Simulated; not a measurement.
# Work function of Ti(0001) under Se

PBE in the unnamed code; the work function is that of the covered face.

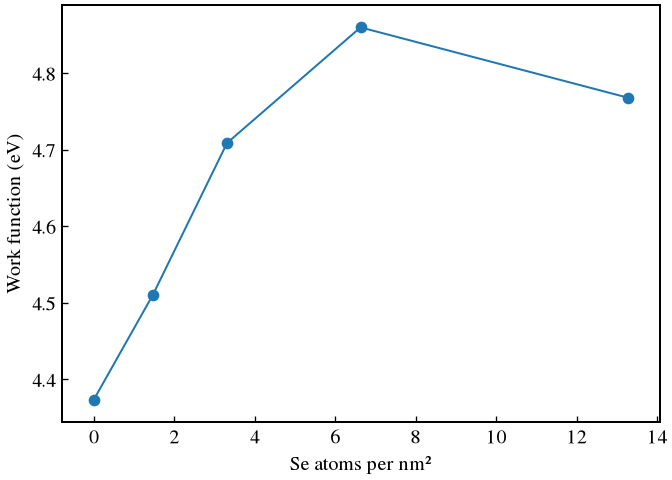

The clean face has 4.37 eV. With Se the work function rises to 4.86 eV at 6.6 per nm², and then falls again to 4.77 eV. Se was placed in fcc hollows in every run. Whether layers this dense form on the real surface, or with other sites, isn't tested.

Values given without a source come from calculations.

Measured cost of this study's runs, whether or not they are used above (unnamed code, PBE, cutoff 420 eV), all on 4 threads of Arm Neoverse V1, shared host:

| run | formula | atoms | k-mesh | wall time |
| --- | --- | --- | --- | --- |
| relaxation of atoms | Ti | 4 | 12×12×1 | 9.7 s |
| relaxation of atoms | Ti36Se | 37 | 4×4×1 | 16 min |
| relaxation of atoms and DOS | Ti16Se | 17 | 6×6×1 | 2.4 min |
| relaxation of atoms and DOS | Ti8Se | 18 | 6×6×1 | 4.2 min |
| relaxation of atoms | Ti4Se | 5 | 12×12×1 | 16 s |
